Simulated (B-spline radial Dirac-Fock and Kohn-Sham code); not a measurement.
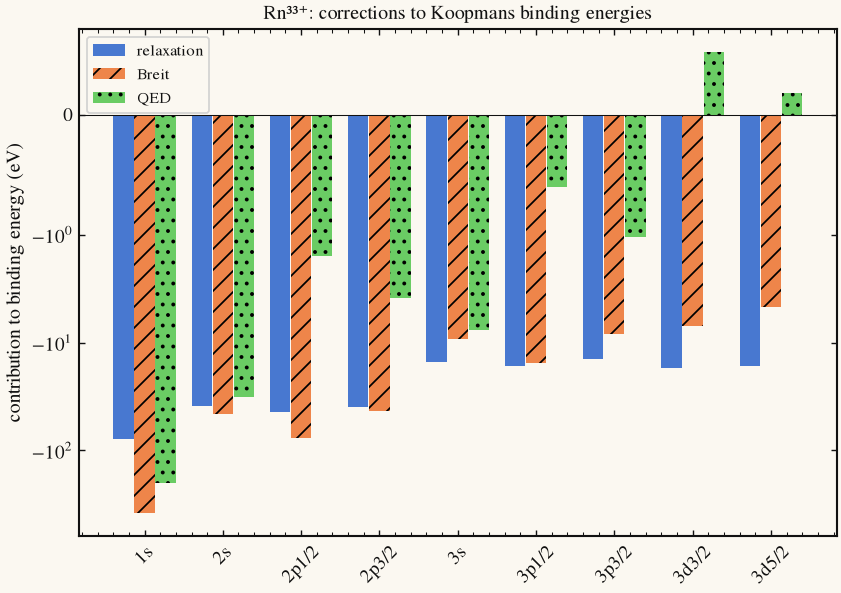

Bars give the relaxation, Breit and QED contributions (eV) to the binding energies of the deepest subshells, counted from the Koopmans value, on an axis that is logarithmic beyond ±1 eV. It refers to Rn³³⁺ in the configuration [Kr] 4d10 4f7. Level of theory: Dirac–Fock ΔSCF (average of configuration, Fermi nucleus, Breit and QED terms, no correlation); calculated with a B-spline radial code. Open shells are averaged over j.

For which subshell is the relaxation energy largest in size?

1s, −77.7 eV.

How does the QED term of 2p1/2 compare with that of 1s?

−1.6 eV against −202 eV; the QED terms are weighted to the region near the nucleus, where s electrons have the most density.

Which correction is largest for 1s?

Breit, −380 eV.
